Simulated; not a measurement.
# [B(OH)4]- (BH4O4−): inputs that go wrong

2 inputs were typed for [B(OH)4]- (BH4O4−). Each is run as it stands; the log then has to tell whether the result can be used.

Program: an electronic-structure code, Gaussian basis. Level of theory: the settings change from run to run. These are calculated values, not measurements.

## Step 1: The geometry

The geometry comes from an earlier relaxation with r2SCAN-D4/def2-SVPD; it is a stationary point, not always the lowest conformer.

9 atoms, charge -1, spin multiplicity 1.

Atoms are counted from 1 here; the program's logs count them from 0.

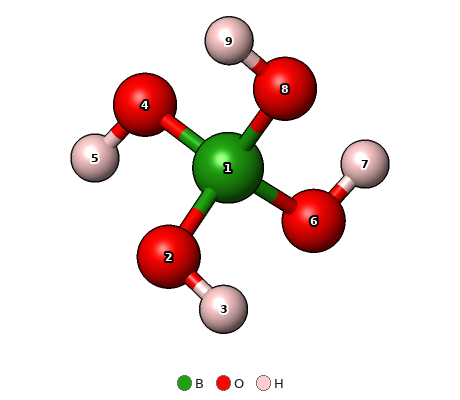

The structure; boron green, oxygen red, hydrogen pink; atoms are numbered from 1 in the order of the file.

## Step 2: Input 1

in.yaml reads:

```yaml
crystal:
  periodic: [false, false, false]
  atoms:
    - {symbol: B, position_ang: [0.001386, 0.000204, -0.001533]}
    - {symbol: O, position_ang: [0.011375, 0.046087, 1.481167]}
    - {symbol: H, position_ang: [-0.869208, 0.329293, 1.746535]}
    - {symbol: O, position_ang: [1.417098, -0.018850, -0.443262]}
    - {symbol: H, position_ang: [1.886309, 0.592052, 0.133532]}
    - {symbol: O, position_ang: [-0.774645, 1.175530, -0.466184]}
    - {symbol: H, position_ang: [-1.010750, 0.996564, -1.381729]}
    - {symbol: O, position_ang: [-0.648960, -1.202046, -0.576949]}
    - {symbol: H, position_ang: [-0.012594, -1.918844, -0.491568]}
basis:
  gaussian: {orbitals: ANO-RCC-VTZP}
total_charge: -1
hamiltonian: {xc: {name: wB97M-V}, dispersion: rvv10}
scf: {omitted_lower_state_checks: [starts]}
output: {forces: true}
```

On the command line:

```sh
$ dft run in.yaml --threads 2 --pin off --events-out ev --progress --plain --max-ram 4352MiB
```

What it wrote:

```text
Error: invalid value for `hamiltonian.dispersion`: this functional's text states its nonlocal part
```

It took 0.05 s on 2 threads of Arm Neoverse V2, shared host.

Diagnosis: Refused before any calculation. The dispersion term doesn't go with the functional. Cure: leave the dispersion key out, since this functional holds its own nonlocal correlation.

## Step 3: Input 2

in.yaml reads:

```yaml
crystal:
  periodic: [true, true, true]
  atoms:
    - {symbol: B, position_ang: [0.001386, 0.000204, -0.001533]}
    - {symbol: O, position_ang: [0.011375, 0.046087, 1.481167]}
    - {symbol: H, position_ang: [-0.869208, 0.329293, 1.746535]}
    - {symbol: O, position_ang: [1.417098, -0.018850, -0.443262]}
    - {symbol: H, position_ang: [1.886309, 0.592052, 0.133532]}
    - {symbol: O, position_ang: [-0.774645, 1.175530, -0.466184]}
    - {symbol: H, position_ang: [-1.010750, 0.996564, -1.381729]}
    - {symbol: O, position_ang: [-0.648960, -1.202046, -0.576949]}
    - {symbol: H, position_ang: [-0.012594, -1.918844, -0.491568]}
basis:
  gaussian: {orbitals: "6-31G*", fitting: {mean_field: cc-pVTZ-jkfit}}
total_charge: -1
magnetization: {spin_polarized: true, initial_magnetization: 2}
hamiltonian: {xc: {name: BLYP}, dispersion: d3bjatm}
accuracy: high
scf: {lower_state_search: off}
output: {forces: true}
```

The command is unchanged.

What it wrote:

```text
Error: YAML parse error: error: line 2 column 3: crystal: missing field `lattice` (a structure is typed as `lattice` and `atoms`, a molecule's as `atoms` in Å alone, or read from a run's directory, `checkpoint`)
 --> <input>:2:3
  |
1 | crystal:
2 |   periodic: [true, true, true]
  |   ^ crystal: missing field `lattice` (a structure is typed as `lattice` and `atoms`, a molecule's as `atoms` in Å alone, or read from a run's directory, `checkpoint`)
3 |   atoms:
4 |     - {symbol: B, position_ang: [0.001386, 0.000204, -0.001533]}
  |
```

Run time: 0.05 s. Hardware: 2 threads of Arm Neoverse V2, shared host.

**Diagnosis.** Refused before any calculation. The molecule is marked periodic without a cell. It also asks for charge -1 and multiplicity 3, another species or state than the molecule above. Cure: set periodic to false, or give a lattice, and set charge and spin to those of the species named.

## Step 4: How the tries ended

```
input                 level    ended                                               cause    time
    1  wB97M-V/ANO-RCC-VTZP  refused  the dispersion term doesn't go with the functional  0.05 s
    2           BLYP/6-31G*  refused      the molecule is marked periodic without a cell  0.05 s
```

In words: 2 refused. A refusal costs next to no computing time.
